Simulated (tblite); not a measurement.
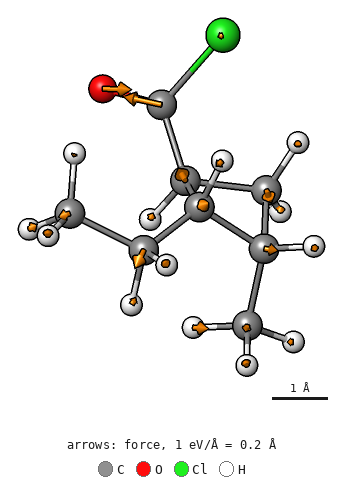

Starting geometry of C8H13ClO with the computed forces as orange arrows. Style: ball-and-stick. Shown at a tilt.

All numbers below come from GFN2-xTB geometry optimisation, gas phase in tblite 0.8.0. 

### What follows when this structure is relaxed?

It isn't relaxed: the largest force vector, on a C atom, is 3.88 eV/Å. The final displacements have little in common with the starting forces (cosine between the two patterns 0.18). The energy falls by 85.4 kJ/mol in 96 geometry steps. The largest move after the best rigid fit is that of an H atom, 0.94 Å. By element the largest moves are H 0.94 Å, C 0.33 Å, Cl 0.28 Å, O 0.20 Å. Among the contacts that change: C–C 1.487 → 1.552 Å, C–H 1.144 → 1.087 Å, C–C 1.470 → 1.519 Å, C–O 1.232 → 1.187 Å. Bond angles that change, for instance: C–C–C 111.6° → 119.0°, H–C–H 115.4° → 109.5°, C–C–H 105.4° → 110.5°. Groups turn about C–C by about 30°.

Run time: the GFN2-xTB geometry optimisation behind this (23 atoms in its input) took 0.99 s of wall time on one thread of Arm Neoverse V1, with a peak memory of 0.18 GiB. The host was shared with other jobs, which can slow a run.
